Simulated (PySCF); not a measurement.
# C3H6O (SMILES C[C]OC): levels of theory compared

We compute a comparison of 3 runs (UPBE/ANO-RCC-MB, UPBE/ANO-RCC-VDZ, UPBE/ANO-RCC-VDZP) of C3H6O. Input form: a Python script.

Program for the calculation: PySCF 2.14.0.

### Step 1. The system as given

C3H6O has 10 atoms, charge 0, and is taken as a triplet. As SMILES, `C[C]OC`. Geometry: relaxed at GFN2-xTB. This is one conformer, not always the lowest.

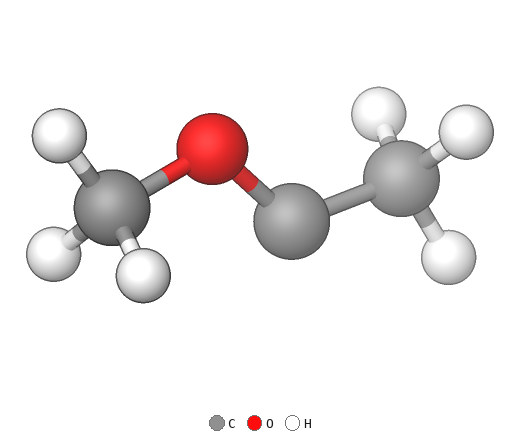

The structure, seen from a chosen angle (carbon grey, oxygen red, hydrogen white).

### Step 2. A single-point energy at UPBE/ANO-RCC-MB (sfX2C) (run 1)

Contents of calc.py:

```python
# C[C]OC
from pyscf import gto, dft

mol = gto.M(
    atom='''
C     -1.256190     1.345360     0.348850
C     -0.232190     0.479900    -0.226670
O      0.267000    -0.644200     0.350580
C      1.258680    -1.339760    -0.359250
H     -1.431440     2.185780    -0.320910
H     -0.949780     1.748630     1.324330
H     -2.212010     0.818970     0.485590
H      0.884440    -1.680280    -1.331760
H      1.527990    -2.201310     0.250230
H      2.143500    -0.713100    -0.521000
''',
    verbose=4,
    spin=2,
    basis='ano-rcc-mb',
    max_memory=1860,
)

ks = dft.UKS(mol, xc='pbe')
ks = ks.x2c()
ks.conv_tol = 1e-10
ks.grids.level = 4
ks.kernel()
if not ks.converged:
    ks = ks.newton().run(ks.mo_coeff, ks.mo_occ)

e_tot = ks.e_tot
print('E(%s) = %.9f' % ('PBE', e_tot))
```

Started as:

```
$ OMP_NUM_THREADS=1 python calc.py
```

Log:

```text
PySCF version 2.14.0

[... 66 lines left out ...]
WARN: HOMO -0.121678259455862 >= LUMO -0.204145450176821
[... 46 lines left out ...]
converged SCF energy = -192.67777177964  <S^2> = 2.0023832  2S+1 = 3.0015884
E(PBE) = -192.677771780
```

Run time: 11 s. Hardware: 1 thread of Intel Xeon Platinum 8488C (Sapphire Rapids), shared host; peak memory 0.25 GiB.

### Step 3. A single-point energy at UPBE/ANO-RCC-VDZ (sfX2C) (run 2)

Contents of start.xyz:

```xyz
10
C3H6O
C     -1.256190     1.345360     0.348850
C     -0.232190     0.479900    -0.226670
O      0.267000    -0.644200     0.350580
C      1.258680    -1.339760    -0.359250
H     -1.431440     2.185780    -0.320910
H     -0.949780     1.748630     1.324330
H     -2.212010     0.818970     0.485590
H      0.884440    -1.680280    -1.331760
H      1.527990    -2.201310     0.250230
H      2.143500    -0.713100    -0.521000
```

Contents of calc.py:

```python
from pyscf import gto, dft

system = gto.M(
    atom='start.xyz',
    max_memory=1860,
    spin=2,
    basis='ano-rcc-vdz',
    verbose=3,
)

myscf = dft.UKS(system, xc='pbe')
myscf = myscf.x2c()
myscf.grids.level = 4
myscf.conv_tol = 1e-10
myscf.kernel()
if not myscf.converged:
    myscf = myscf.newton().run(myscf.mo_coeff, myscf.mo_occ)

e_final = myscf.e_tot
print(f'total energy: {e_final:.8f} hartree')
```

Started as:

```
$ OMP_NUM_THREADS=1 python calc.py
```

Log:

```text
WARN: HOMO -0.129683287399432 >= LUMO -0.214838503902855

WARN: HOMO -0.0474768989241969 >= LUMO -0.0683819619387074

converged SCF energy = -192.853557220729  <S^2> = 2.0039043  2S+1 = 3.0026017
total energy: -192.85355722 hartree
```

Run time: 15 s. Hardware: 1 thread of Intel Xeon Platinum 8488C (Sapphire Rapids), shared host; peak memory 0.31 GiB.

### Step 4. The energy at UPBE/ANO-RCC-VDZP (sfX2C) (run 3)

Contents of job.py:

```python
# C[C]OC
from pyscf import gto, dft

molecule = gto.M(
    atom='''
C     -2.373855     2.542362     0.659231
C     -0.438776     0.906880    -0.428344
O      0.504557    -1.217362     0.662500
C      2.378560    -2.531779    -0.678884
H     -2.705030     4.130526    -0.606432
H     -1.794824     3.304432     2.502621
H     -4.180093     1.547629     0.917632
H      1.671349    -3.175269    -2.516662
H      2.887483    -4.159873     0.472866
H      4.050628    -1.347564    -0.984547
''',
    max_memory=1860,
    spin=2,
    verbose=3,
    unit='bohr',
    charge=0,
    basis='ano-rcc-vdzp',
)

mf = dft.UKS(molecule)
mf.xc = 'pbe'
mf = mf.sfx2c1e()
mf.grids.level = 4
mf.conv_tol = 1e-10
mf.kernel()
if not mf.converged:
    mf = mf.newton().run(mf.mo_coeff, mf.mo_occ)

e_tot = mf.e_tot
print('Final energy', e_tot)
```

Started as:

```
$ OMP_NUM_THREADS=1 python job.py
```

Log:

```text
WARN: HOMO -0.134472098560916 >= LUMO -0.217161847461888

WARN: HOMO -0.0426904465160982 >= LUMO -0.0631743097395465

converged SCF energy = -192.9244863412  <S^2> = 2.0041792  2S+1 = 3.0027848
Final energy -192.92448634120018
```

Wall time 34 s (1 thread of Intel Xeon Platinum 8488C (Sapphire Rapids), shared host); peak memory 0.46 GiB.

### Step 5. The series

| run | level | energy (Eh) | dipole moment (D) | HOMO energy (eV) | LUMO energy (eV) | wall time |
| --- | --- | --- | --- | --- | --- | --- |
| 1 | UPBE/ANO-RCC-MB (sfX2C) | -192.677772 | 0.97 | -3.45 | -2.62 | 11 s |
| 2 | UPBE/ANO-RCC-VDZ (sfX2C) | -192.853557 | 0.68 | -3.04 | -2.87 | 15 s |
| 3 | UPBE/ANO-RCC-VDZP (sfX2C) | -192.924486 | 0.45 | -2.96 | -2.71 | 34 s |

### Step 6. Results

| quantity | value |
| --- | --- |
| run 3: total energy | -192.92449 Eh |
| run 3: dipole moment | 0.45 D |
| run 3: HOMO energy (highest over α and β) | -2.96 eV |
| run 3: LUMO energy (lowest over α and β) | -2.71 eV |
| run 3: ⟨S²⟩ | 2.004 |

The dipole moment (its size) runs from 0.45 D (UPBE/ANO-RCC-VDZP) to 0.97 D (UPBE/ANO-RCC-MB). In run 1 the basis is minimal, so the values are rough. All runs together took 59 s, the longest 34 s.
